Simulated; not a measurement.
**Run report: CH$_{8}$FNSi, molecular dynamics (part 1 of 4)**

System: CH$_{8}$FNSi.
Method: RKS BLYP-D4/def2-SVP.

It belongs to a series of runs on one base structure; here: dynamics from the highest image of the converged band. Figures and captions count atoms from 1; the log counts them from 0 in places.

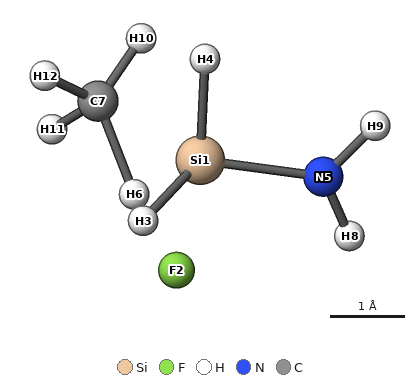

*The starting structure (ball-and-stick view, seen at a tilt; atoms are numbered from 1 in the order of the input).*

Bond lengths as drawn: C–H 1.11 to 1.36 Å, H–N 1.02 Å, H–Si 1.49 to 1.51 Å and N–Si 1.72 Å.

**Input file**
```yaml
crystal:
  periodic: [false, false, false]
  atoms:
    - { symbol: Si, position_ang: [-0.747698, -0.02543, 0.226377] }
    - { symbol: F, position_ang: [0.314857, -1.724716, -0.085237] }
    - { symbol: H, position_ang: [-1.883114, -0.714444, -0.457708] }
    - { symbol: H, position_ang: [-1.144923, 1.433928, 0.249864] }
    - { symbol: "N", position_ang: [-0.343231, -0.230122, 1.887515] }
    - { symbol: H, position_ang: [0.668809, -0.768338, -0.724028] }
    - { symbol: C, position_ang: [0.742649, 0.47455, -1.274418] }
    - { symbol: H, position_ang: [0.061696, -1.090695, 2.256697] }
    - { symbol: H, position_ang: [-0.441435, 0.523669, 2.567434] }
    - { symbol: H, position_ang: [1.2922, 1.279202, -0.753071] }
    - { symbol: H, position_ang: [1.479162, -0.063118, -1.919147] }
    - { symbol: H, position_ang: [0.00103, 0.905514, -1.974279] }
basis:
  gaussian: { orbitals: def2-SVP }
hamiltonian:
  xc: blyp
  dispersion: d4
md:
  timestep: 0.5
  n_steps: 200
  ensemble: nve
  temperature: 300.0
  initial_velocities: maxwell_boltzmann
  seed: 11555
```

Run on 2 threads of Intel Xeon (Sapphire Rapids), 16 GiB of memory available, shared host.

Launch command:
```bash
dft run input.yaml --threads 2 --pin off --max-ram 3072MiB --backend cpu --events-out ev --progress --plain --runs-dir out
```

**Log**
```
Engine: dft, x86_64-unknown-linux-gnu
Functional definition: BLYP
  parameter beta = 0.0042
  parameter a = 0.04918
  parameter b = 0.132
  parameter c = 0.2533
  parameter d = 0.349
  exchange = b88_x(beta = beta)
  correlation = lyp_c(a = a, b = b, c = c, d = d)
1138 factors; their error is unknown
mean field evaluation 1: about -13228.7983 eV, gradient 8.2e1 eV
mean field evaluation 2: about -13194.3039 eV, gradient 1.4e2 eV
mean field evaluation 4: about -13242.5815 eV, gradient 1.2e1 eV
mean field evaluation 8: about -13242.9090 eV, gradient 2.9e-1 eV
mean field evaluation 16: about -13242.8426 eV, gradient 1.6e-4 eV
mean field -13242.84264407 eV, -486.6654908484 hartree, gradient 6.4e-5 eV, S^2 0.000000; 0 other end points of the search recorded, 0 dependent functions left out
the calculation of the forces begins
reference -13242.84298294 eV, -486.6655033018 hartree; 22, 22 occupied and 78, 78 virtual orbitals, 1138 factors
md step     0: t =     0.00 fs  T =   300.0 K  F+E_penalty+E_count = -13243.29011520 eV  E_kin = 0.387780 eV  conserved = -13242.90233520 eV  (28 SCF iters)
these checks for a lower state are left out or cut short: starts, cluster_reference, orbital_swaps, neighbouring_geometries, increment
1138 factors; their error is unknown
mean field -13242.83404755 eV, -486.6651749321 hartree, gradient 1.7e-5 eV, S^2 0.000000; 0 other end points of the search recorded, 0 dependent functions left out
the calculation of the forces begins
reference -13242.83438703 eV, -486.6651874078 hartree; 22, 22 occupied and 78, 78 virtual orbitals, 1138 factors
md step     1: t =     0.50 fs  T =   293.6 K  F+E_penalty+E_count = -13243.28171958 eV  E_kin = 0.379486 eV  conserved = -13242.90223400 eV  (31 SCF iters, 3 dispersion substeps)
[... from here on the SCF iterations and repeated set-up lines of each step are left out, up to the last step ...]
md step     2: t =     1.00 fs  T =   276.4 K  F+E_penalty+E_count = -13243.25929066 eV  E_kin = 0.357326 eV  conserved = -13242.90196451 eV  (31 SCF iters, 3 dispersion substeps)
md step     3: t =     1.50 fs  T =   251.8 K  F+E_penalty+E_count = -13243.22705581 eV  E_kin = 0.325452 eV  conserved = -13242.90160388 eV  (31 SCF iters, 3 dispersion substeps)
md step     4: t =     2.00 fs  T =   223.9 K  F+E_penalty+E_count = -13243.19065205 eV  E_kin = 0.289388 eV  conserved = -13242.90126397 eV  (31 SCF iters, 3 dispersion substeps)
md step     5: t =     2.50 fs  T =   196.8 K  F+E_penalty+E_count = -13243.15540829 eV  E_kin = 0.254368 eV  conserved = -13242.90103987 eV  (31 SCF iters, 3 dispersion substeps)
md step     6: t =     3.00 fs  T =   173.2 K  F+E_penalty+E_count = -13243.12488471 eV  E_kin = 0.223918 eV  conserved = -13242.90096685 eV  (32 SCF iters, 3 dispersion substeps)
md step     7: t =     3.50 fs  T =   154.2 K  F+E_penalty+E_count = -13243.10031394 eV  E_kin = 0.199302 eV  conserved = -13242.90101209 eV  (31 SCF iters, 3 dispersion substeps)
md step     8: t =     4.00 fs  T =   139.2 K  F+E_penalty+E_count = -13243.08108463 eV  E_kin = 0.179982 eV  conserved = -13242.90110218 eV  (32 SCF iters, 3 dispersion substeps)
md step     9: t =     4.50 fs  T =   127.4 K  F+E_penalty+E_count = -13243.06585056 eV  E_kin = 0.164684 eV  conserved = -13242.90116688 eV  (32 SCF iters, 3 dispersion substeps)
md step    10: t =     5.00 fs  T =   117.9 K  F+E_penalty+E_count = -13243.05361213 eV  E_kin = 0.152442 eV  conserved = -13242.90116995 eV  (32 SCF iters, 3 dispersion substeps)
md step    11: t =     5.50 fs  T =   110.8 K  F+E_penalty+E_count = -13243.04429674 eV  E_kin = 0.143181 eV  conserved = -13242.90111598 eV  (32 SCF iters, 3 dispersion substeps)
md step    12: t =     6.00 fs  T =   106.5 K  F+E_penalty+E_count = -13243.03871786 eV  E_kin = 0.137681 eV  conserved = -13242.90103678 eV  (31 SCF iters, 3 dispersion substeps)
md step    13: t =     6.50 fs  T =   106.1 K  F+E_penalty+E_count = -13243.03808375 eV  E_kin = 0.137108 eV  conserved = -13242.90097615 eV  (32 SCF iters, 3 dispersion substeps)
md step    14: t =     7.00 fs  T =   110.1 K  F+E_penalty+E_count = -13243.04332232 eV  E_kin = 0.142350 eV  conserved = -13242.90097246 eV  (32 SCF iters, 3 dispersion substeps)
md step    15: t =     7.50 fs  T =   118.7 K  F+E_penalty+E_count = -13243.05448350 eV  E_kin = 0.153437 eV  conserved = -13242.90104601 eV  (32 SCF iters, 3 dispersion substeps)
md step    16: t =     8.00 fs  T =   130.9 K  F+E_penalty+E_count = -13243.07040748 eV  E_kin = 0.169212 eV  conserved = -13242.90119507 eV  (32 SCF iters, 3 dispersion substeps)
md step    17: t =     8.50 fs  T =   144.9 K  F+E_penalty+E_count = -13243.08875577 eV  E_kin = 0.187361 eV  conserved = -13242.90139495 eV  (30 SCF iters, 3 dispersion substeps)
md step    18: t =     9.00 fs  T =   158.5 K  F+E_penalty+E_count = -13243.10642170 eV  E_kin = 0.204822 eV  conserved = -13242.90159980 eV  (32 SCF iters, 3 dispersion substeps)
md step    19: t =     9.50 fs  T =   169.0 K  F+E_penalty+E_count = -13243.12024864 eV  E_kin = 0.218492 eV  conserved = -13242.90175690 eV  (32 SCF iters, 3 dispersion substeps)
md step    20: t =    10.00 fs  T =   174.9 K  F+E_penalty+E_count = -13243.12785443 eV  E_kin = 0.226031 eV  conserved = -13242.90182327 eV  (31 SCF iters, 3 dispersion substeps)
md step    21: t =    10.50 fs  T =   175.2 K  F+E_penalty+E_count = -13243.12828436 eV  E_kin = 0.226499 eV  conserved = -13242.90178510 eV  (31 SCF iters, 3 dispersion substeps)
md step    22: t =    11.00 fs  T =   170.6 K  F+E_penalty+E_count = -13243.12221039 eV  E_kin = 0.220545 eV  conserved = -13242.90166512 eV  (31 SCF iters, 3 dispersion substeps)
md step    23: t =    11.50 fs  T =   162.5 K  F+E_penalty+E_count = -13243.11156929 eV  E_kin = 0.210057 eV  conserved = -13242.90151187 eV  (30 SCF iters, 3 dispersion substeps)
md step    24: t =    12.00 fs  T =   152.7 K  F+E_penalty+E_count = -13243.09881444 eV  E_kin = 0.197441 eV  conserved = -13242.90137327 eV  (30 SCF iters, 3 dispersion substeps)
md step    25: t =    12.50 fs  T =   143.0 K  F+E_penalty+E_count = -13243.08617306 eV  E_kin = 0.184899 eV  conserved = -13242.90127422 eV  (31 SCF iters, 3 dispersion substeps)
md step    26: t =    13.00 fs  T =   134.6 K  F+E_penalty+E_count = -13243.07524750 eV  E_kin = 0.174034 eV  conserved = -13242.90121351 eV  (31 SCF iters, 3 dispersion substeps)
md step    27: t =    13.50 fs  T =   128.3 K  F+E_penalty+E_count = -13243.06701307 eV  E_kin = 0.165835 eV  conserved = -13242.90117833 eV  (32 SCF iters, 3 dispersion substeps)
md step    28: t =    14.00 fs  T =   124.4 K  F+E_penalty+E_count = -13243.06200514 eV  E_kin = 0.160844 eV  conserved = -13242.90116143 eV  (32 SCF iters, 3 dispersion substeps)
md step    29: t =    14.50 fs  T =   123.2 K  F+E_penalty+E_count = -13243.06045390 eV  E_kin = 0.159291 eV  conserved = -13242.90116322 eV  (31 SCF iters, 3 dispersion substeps)
md step    30: t =    15.00 fs  T =   124.6 K  F+E_penalty+E_count = -13243.06229760 eV  E_kin = 0.161111 eV  conserved = -13242.90118632 eV  (32 SCF iters, 3 dispersion substeps)
md step    31: t =    15.50 fs  T =   128.4 K  F+E_penalty+E_count = -13243.06714688 eV  E_kin = 0.165916 eV  conserved = -13242.90123052 eV  (32 SCF iters, 3 dispersion substeps)
md step    32: t =    16.00 fs  T =   133.8 K  F+E_penalty+E_count = -13243.07428981 eV  E_kin = 0.173000 eV  conserved = -13242.90129026 eV  (32 SCF iters, 3 dispersion substeps)
md step    33: t =    16.50 fs  T =   140.3 K  F+E_penalty+E_count = -13243.08276880 eV  E_kin = 0.181411 eV  conserved = -13242.90135793 eV  (32 SCF iters, 3 dispersion substeps)
md step    34: t =    17.00 fs  T =   147.0 K  F+E_penalty+E_count = -13243.09149444 eV  E_kin = 0.190069 eV  conserved = -13242.90142562 eV  (32 SCF iters, 3 dispersion substeps)
md step    35: t =    17.50 fs  T =   153.1 K  F+E_penalty+E_count = -13243.09936555 eV  E_kin = 0.197880 eV  conserved = -13242.90148591 eV  (32 SCF iters, 3 dispersion substeps)
md step    36: t =    18.00 fs  T =   157.7 K  F+E_penalty+E_count = -13243.10539451 eV  E_kin = 0.203865 eV  conserved = -13242.90152946 eV  (32 SCF iters, 3 dispersion substeps)
md step    37: t =    18.50 fs  T =   160.4 K  F+E_penalty+E_count = -13243.10886596 eV  E_kin = 0.207322 eV  conserved = -13242.90154396 eV  (29 SCF iters, 3 dispersion substeps)
md step    38: t =    19.00 fs  T =   160.9 K  F+E_penalty+E_count = -13243.10953098 eV  E_kin = 0.208013 eV  conserved = -13242.90151848 eV  (31 SCF iters, 3 dispersion substeps)
md step    39: t =    19.50 fs  T =   159.6 K  F+E_penalty+E_count = -13243.10776675 eV  E_kin = 0.206313 eV  conserved = -13242.90145388 eV  (31 SCF iters, 3 dispersion substeps)
md step    40: t =    20.00 fs  T =   157.2 K  F+E_penalty+E_count = -13243.10455627 eV  E_kin = 0.203187 eV  conserved = -13242.90136940 eV  (32 SCF iters, 3 dispersion substeps)
md step    41: t =    20.50 fs  T =   154.6 K  F+E_penalty+E_count = -13243.10116956 eV  E_kin = 0.199866 eV  conserved = -13242.90130402 eV  (31 SCF iters, 3 dispersion substeps)
md step    42: t =    21.00 fs  T =   152.6 K  F+E_penalty+E_count = -13243.09856866 eV  E_kin = 0.197272 eV  conserved = -13242.90129683 eV  (31 SCF iters, 3 dispersion substeps)
md step    43: t =    21.50 fs  T =   151.2 K  F+E_penalty+E_count = -13243.09681790 eV  E_kin = 0.195456 eV  conserved = -13242.90136184 eV  (32 SCF iters, 3 dispersion substeps)
md step    44: t =    22.00 fs  T =   149.6 K  F+E_penalty+E_count = -13243.09488987 eV  E_kin = 0.193419 eV  conserved = -13242.90147112 eV  (32 SCF iters, 3 dispersion substeps)
md step    45: t =    22.50 fs  T =   146.6 K  F+E_penalty+E_count = -13243.09109852 eV  E_kin = 0.189533 eV  conserved = -13242.90156600 eV  (32 SCF iters, 3 dispersion substeps)
md step    46: t =    23.00 fs  T =   141.1 K  F+E_penalty+E_count = -13243.08399267 eV  E_kin = 0.182404 eV  conserved = -13242.90158819 eV  (32 SCF iters, 3 dispersion substeps)
md step    47: t =    23.50 fs  T =   132.9 K  F+E_penalty+E_count = -13243.07323930 eV  E_kin = 0.171726 eV  conserved = -13242.90151338 eV  (32 SCF iters, 3 dispersion substeps)
md step    48: t =    24.00 fs  T =   122.7 K  F+E_penalty+E_count = -13243.06002053 eV  E_kin = 0.158664 eV  conserved = -13242.90135657 eV  (32 SCF iters, 3 dispersion substeps)
md step    49: t =    24.50 fs  T =   112.7 K  F+E_penalty+E_count = -13243.04679105 eV  E_kin = 0.145625 eV  conserved = -13242.90116643 eV  (32 SCF iters, 3 dispersion substeps)
md step    50: t =    25.00 fs  T =   104.9 K  F+E_penalty+E_count = -13243.03653694 eV  E_kin = 0.135537 eV  conserved = -13242.90099973 eV  (31 SCF iters, 3 dispersion substeps)
md step    51: t =    25.50 fs  T =   101.3 K  F+E_penalty+E_count = -13243.03188634 eV  E_kin = 0.130984 eV  conserved = -13242.90090217 eV  (32 SCF iters, 3 dispersion substeps)
md step    52: t =    26.00 fs  T =   103.3 K  F+E_penalty+E_count = -13243.03438327 eV  E_kin = 0.133486 eV  conserved = -13242.90089736 eV  (32 SCF iters, 3 dispersion substeps)
md step    53: t =    26.50 fs  T =   110.7 K  F+E_penalty+E_count = -13243.04410948 eV  E_kin = 0.143126 eV  conserved = -13242.90098364 eV  (31 SCF iters, 3 dispersion substeps)
md step    54: t =    27.00 fs  T =   122.7 K  F+E_penalty+E_count = -13243.05970214 eV  E_kin = 0.158564 eV  conserved = -13242.90113809 eV  (32 SCF iters, 3 dispersion substeps)
md step    55: t =    27.50 fs  T =   137.2 K  F+E_penalty+E_count = -13243.07871922 eV  E_kin = 0.177397 eV  conserved = -13242.90132216 eV  (32 SCF iters, 3 dispersion substeps)
md step    56: t =    28.00 fs  T =   152.2 K  F+E_penalty+E_count = -13243.09825879 eV  E_kin = 0.196769 eV  conserved = -13242.90148981 eV  (30 SCF iters, 3 dispersion substeps)
md step    57: t =    28.50 fs  T =   165.6 K  F+E_penalty+E_count = -13243.11569241 eV  E_kin = 0.214093 eV  conserved = -13242.90159915 eV  (31 SCF iters, 3 dispersion substeps)
md step    58: t =    29.00 fs  T =   176.1 K  F+E_penalty+E_count = -13243.12931561 eV  E_kin = 0.227687 eV  conserved = -13242.90162869 eV  (32 SCF iters, 3 dispersion substeps)
md step    59: t =    29.50 fs  T =   183.4 K  F+E_penalty+E_count = -13243.13867237 eV  E_kin = 0.237083 eV  conserved = -13242.90158889 eV  (31 SCF iters, 3 dispersion substeps)
md step    60: t =    30.00 fs  T =   187.9 K  F+E_penalty+E_count = -13243.14437454 eV  E_kin = 0.242852 eV  conserved = -13242.90152230 eV  (32 SCF iters, 3 dispersion substeps)
md step    61: t =    30.50 fs  T =   190.3 K  F+E_penalty+E_count = -13243.14744033 eV  E_kin = 0.245957 eV  conserved = -13242.90148349 eV  (32 SCF iters, 3 dispersion substeps)
md step    62: t =    31.00 fs  T =   191.1 K  F+E_penalty+E_count = -13243.14846745 eV  E_kin = 0.246961 eV  conserved = -13242.90150625 eV  (32 SCF iters, 3 dispersion substeps)
md step    63: t =    31.50 fs  T =   190.0 K  F+E_penalty+E_count = -13243.14712007 eV  E_kin = 0.245537 eV  conserved = -13242.90158290 eV  (31 SCF iters, 3 dispersion substeps)
md step    64: t =    32.00 fs  T =   186.1 K  F+E_penalty+E_count = -13243.14225293 eV  E_kin = 0.240585 eV  conserved = -13242.90166777 eV  (31 SCF iters, 3 dispersion substeps)
md step    65: t =    32.50 fs  T =   178.6 K  F+E_penalty+E_count = -13243.13261741 eV  E_kin = 0.230917 eV  conserved = -13242.90170009 eV  (31 SCF iters, 3 dispersion substeps)
md step    66: t =    33.00 fs  T =   167.2 K  F+E_penalty+E_count = -13243.11777713 eV  E_kin = 0.216139 eV  conserved = -13242.90163855 eV  (31 SCF iters, 3 dispersion substeps)
md step    67: t =    33.50 fs  T =   152.6 K  F+E_penalty+E_count = -13243.09876966 eV  E_kin = 0.197297 eV  conserved = -13242.90147301 eV  (32 SCF iters, 3 dispersion substeps)
md step    68: t =    34.00 fs  T =   137.0 K  F+E_penalty+E_count = -13243.07826155 eV  E_kin = 0.177033 eV  conserved = -13242.90122871 eV  (31 SCF iters, 3 dispersion substeps)
md step    69: t =    34.50 fs  T =   123.2 K  F+E_penalty+E_count = -13243.06014794 eV  E_kin = 0.159190 eV  conserved = -13242.90095805 eV  (32 SCF iters, 3 dispersion substeps)
md step    70: t =    35.00 fs  T =   114.5 K  F+E_penalty+E_count = -13243.04872787 eV  E_kin = 0.148003 eV  conserved = -13242.90072532 eV  (32 SCF iters, 3 dispersion substeps)
md step    71: t =    35.50 fs  T =   113.8 K  F+E_penalty+E_count = -13243.04768343 eV  E_kin = 0.147092 eV  conserved = -13242.90059124 eV  (32 SCF iters, 3 dispersion substeps)
md step    72: t =    36.00 fs  T =   122.6 K  F+E_penalty+E_count = -13243.05912367 eV  E_kin = 0.158527 eV  conserved = -13242.90059647 eV  (32 SCF iters, 3 dispersion substeps)
md step    73: t =    36.50 fs  T =   141.0 K  F+E_penalty+E_count = -13243.08295479 eV  E_kin = 0.182205 eV  conserved = -13242.90074944 eV  (31 SCF iters, 3 dispersion substeps)
md step    74: t =    37.00 fs  T =   166.9 K  F+E_penalty+E_count = -13243.11677020 eV  E_kin = 0.215750 eV  conserved = -13242.90102021 eV  (31 SCF iters, 3 dispersion substeps)
md step    75: t =    37.50 fs  T =   197.3 K  F+E_penalty+E_count = -13243.15633229 eV  E_kin = 0.254982 eV  conserved = -13242.90134988 eV  (31 SCF iters, 3 dispersion substeps)
md step    76: t =    38.00 fs  T =   228.1 K  F+E_penalty+E_count = -13243.19652267 eV  E_kin = 0.294855 eV  conserved = -13242.90166757 eV  (29 SCF iters, 3 dispersion substeps)
md step    77: t =    38.50 fs  T =   255.7 K  F+E_penalty+E_count = -13243.23246806 eV  E_kin = 0.330551 eV  conserved = -13242.90191679 eV  (31 SCF iters, 3 dispersion substeps)
md step    78: t =    39.00 fs  T =   277.2 K  F+E_penalty+E_count = -13243.26043833 eV  E_kin = 0.358359 eV  conserved = -13242.90207956 eV  (31 SCF iters, 3 dispersion substeps)
md step    79: t =    39.50 fs  T =   290.9 K  F+E_penalty+E_count = -13243.27818036 eV  E_kin = 0.376005 eV  conserved = -13242.90217541 eV  (31 SCF iters, 3 dispersion substeps)
md step    80: t =    40.00 fs  T =   295.9 K  F+E_penalty+E_count = -13243.28466800 eV  E_kin = 0.382432 eV  conserved = -13242.90223617 eV  (31 SCF iters, 3 dispersion substeps)
md step    81: t =    40.50 fs  T =   292.0 K  F+E_penalty+E_count = -13243.27964503 eV  E_kin = 0.377378 eV  conserved = -13242.90226740 eV  (31 SCF iters, 3 dispersion substeps)
md step    82: t =    41.00 fs  T =   279.5 K  F+E_penalty+E_count = -13243.26355222 eV  E_kin = 0.361333 eV  conserved = -13242.90221883 eV  (31 SCF iters, 3 dispersion substeps)
md step    83: t =    41.50 fs  T =   260.1 K  F+E_penalty+E_count = -13243.23822365 eV  E_kin = 0.336221 eV  conserved = -13242.90200225 eV  (31 SCF iters, 3 dispersion substeps)
md step    84: t =    42.00 fs  T =   237.1 K  F+E_penalty+E_count = -13243.20806676 eV  E_kin = 0.306505 eV  conserved = -13242.90156224 eV  (32 SCF iters, 3 dispersion substeps)
md step    85: t =    42.50 fs  T =   216.4 K  F+E_penalty+E_count = -13243.18068972 eV  E_kin = 0.279724 eV  conserved = -13242.90096582 eV  (32 SCF iters, 3 dispersion substeps)
md step    86: t =    43.00 fs  T =   205.2 K  F+E_penalty+E_count = -13243.16572733 eV  E_kin = 0.265298 eV  conserved = -13242.90042910 eV  (31 SCF iters, 3 dispersion substeps)
md step    87: t =    43.50 fs  T =   209.9 K  F+E_penalty+E_count = -13243.17157231 eV  E_kin = 0.271359 eV  conserved = -13242.90021354 eV  (31 SCF iters, 3 dispersion substeps)
md step    88: t =    44.00 fs  T =   233.0 K  F+E_penalty+E_count = -13243.20156288 eV  E_kin = 0.301122 eV  conserved = -13242.90044046 eV  (31 SCF iters, 3 dispersion substeps)
md step    89: t =    44.50 fs  T =   271.7 K  F+E_penalty+E_count = -13243.25224947 eV  E_kin = 0.351257 eV  conserved = -13242.90099249 eV  (32 SCF iters, 3 dispersion substeps)
md step    90: t =    45.00 fs  T =   319.9 K  F+E_penalty+E_count = -13243.31509547 eV  E_kin = 0.413485 eV  conserved = -13242.90161076 eV  (31 SCF iters, 3 dispersion substeps)
md step    91: t =    45.50 fs  T =   370.0 K  F+E_penalty+E_count = -13243.38028297 eV  E_kin = 0.478203 eV  conserved = -13242.90207986 eV  (32 SCF iters, 3 dispersion substeps)
md step    92: t =    46.00 fs  T =   416.0 K  F+E_penalty+E_count = -13243.43999162 eV  E_kin = 0.537661 eV  conserved = -13242.90233048 eV  (32 SCF iters, 3 dispersion substeps)
md step    93: t =    46.50 fs  T =   454.3 K  F+E_penalty+E_count = -13243.48961179 eV  E_kin = 0.587202 eV  conserved = -13242.90240942 eV  (31 SCF iters, 3 dispersion substeps)
md step    94: t =    47.00 fs  T =   483.4 K  F+E_penalty+E_count = -13243.52725005 eV  E_kin = 0.624864 eV  conserved = -13242.90238612 eV  (32 SCF iters, 3 dispersion substeps)
md step    95: t =    47.50 fs  T =   503.3 K  F+E_penalty+E_count = -13243.55280233 eV  E_kin = 0.650512 eV  conserved = -13242.90229021 eV  (29 SCF iters, 3 dispersion substeps)
md step    96: t =    48.00 fs  T =   514.8 K  F+E_penalty+E_count = -13243.56750039 eV  E_kin = 0.665386 eV  conserved = -13242.90211475 eV  (31 SCF iters, 3 dispersion substeps)
md step    97: t =    48.50 fs  T =   520.0 K  F+E_penalty+E_count = -13243.57396883 eV  E_kin = 0.672119 eV  conserved = -13242.90185008 eV  (32 SCF iters, 3 dispersion substeps)
md step    98: t =    49.00 fs  T =   522.0 K  F+E_penalty+E_count = -13243.57630364 eV  E_kin = 0.674787 eV  conserved = -13242.90151654 eV  (32 SCF iters, 3 dispersion substeps)
md step    99: t =    49.50 fs  T =   524.9 K  F+E_penalty+E_count = -13243.57970636 eV  E_kin = 0.678536 eV  conserved = -13242.90117024 eV  (32 SCF iters, 3 dispersion substeps)
```

Cost: the BLYP-D4/def2-SVP dynamics run behind this (12 atoms in its input) took 4.4 min of wall time on 2 threads of Intel Xeon Platinum 8488C (Sapphire Rapids). The machine was shared with other jobs. The program was a development build.
